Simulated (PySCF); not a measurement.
## Frequency calculation, with input and output: IrH₃O₃

IrH₃O₃, computed with RKS-based B3LYP, Ir def2-SVP with ECP60, O def2-SVP, H def2-SVP; non-relativistic Hamiltonian with a scalar-relativistic core potential; density fitting (PySCF 2.14.0).

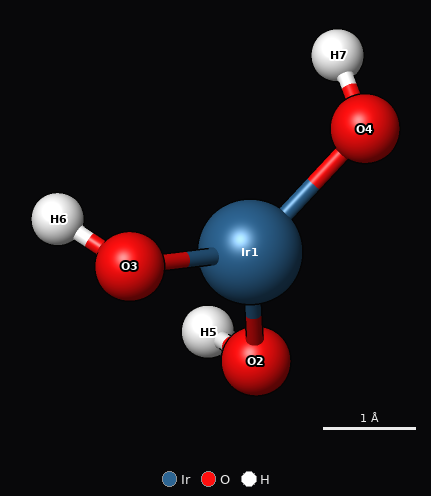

*The structure (ball-and-stick view, seen at a tilt; atoms are numbered from 1 in the order of the input). Sticks mark near contacts.*

Bond lengths as drawn: H–O 0.98 Å and Ir–O 1.85 Å.

## Key numbers

```csv
quantity,value
outcome,converged
total energy,−331.671693 hartree
HOMO,−6.35 eV
LUMO,−2.33 eV
zero-point energy,0.042740 hartree
dipole moment,3.91 D
"wavenumbers, lowest and highest",199 and 3678 cm⁻¹
hardware,"2 threads of Arm Neoverse N1, 98 GiB of memory available, shared host"
wall time,82 s (CPU time 2.4 min)
peak memory,1.5 GiB
```

## Input file
```python
from pyscf import gto, scf, dft
mol = gto.M(atom='''
Ir    -0.000000     0.000000    -0.010761
O      1.820747    -0.335023    -0.012958
O     -0.620235     1.744325    -0.012956
O     -1.200512    -1.409302    -0.012956
H      2.165280    -0.398418     0.897888
H     -0.737599     2.074396     0.897891
H     -1.427679    -1.675978     0.897891''',
    basis={'Ir': 'def2-SVP', 'O': 'def2-SVP', 'H': 'def2-SVP'},
    ecp={'Ir': 'def2-SVP'},
    charge=0, spin=0)
mf = dft.RKS(mol, xc='B3LYP')
mf.grids.atom_grid = (75, 302)
aux = {'Ir': 'def2-universal-JKFIT', 'O': 'def2-universal-JKFIT', 'H': 'def2-universal-JKFIT'}
mf = mf.density_fit(auxbasis=aux)
mf.conv_tol = 1e-09
mf.diis_space = 10
mf.max_cycle = 60
mf.verbose = 4
mf.kernel()
```

The script is an equivalent of the set-up of the self-consistent field. The run itself was carried out by a driver, which started from the orbitals of the step before it where there was one and computed the further properties.

Launch command:
```bash
OMP_NUM_THREADS=2 python axn.py task.json out
```

## The program's output
```
init E= -331.67169316089
  HOMO = -0.233282075836916  LUMO = -0.085525893434488  gap/eV = 4.02065
cycle= 1 E= -331.67169316089  delta_E= 7.96e-13  |g|= 2.19e-06  |ddm|= 4.32e-06
  HOMO = -0.233281464331496  LUMO = -0.0855253942325589  gap/eV = 4.02065
Extra cycle  E= -331.671693160882  delta_E= 7.62e-12  |g|= 5.21e-06  |ddm|= 7.03e-06
converged SCF energy = -331.671693160882
```

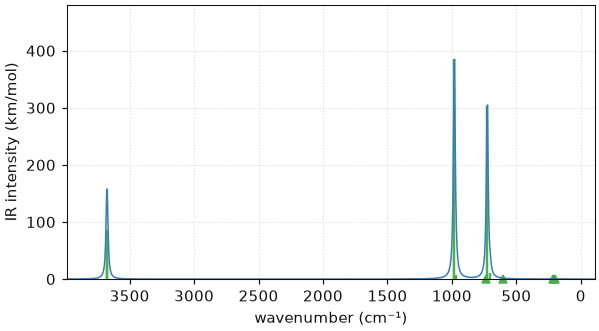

*Harmonic infrared spectrum, unscaled: sticks (degenerate modes added up, dark ones marked on the axis) with a Lorentzian envelope of 16 cm⁻¹ full width, scaled to the tallest stick.*

15 modes from 199 to 3678 cm⁻¹, none imaginary. The strongest line is at 981 cm⁻¹ (385 km/mol). All modes, in cm⁻¹ (km/mol): 199 (0.3), 199 (0.3), 213 (2.0), 605 (0.0), 702 (5.6), 702 (5.6), 725 (152), 725 (152), 736 (0.2), 967 (7.1), 981 (192), 981 (192), 3673 (43), 3673 (43), 3678 (81).
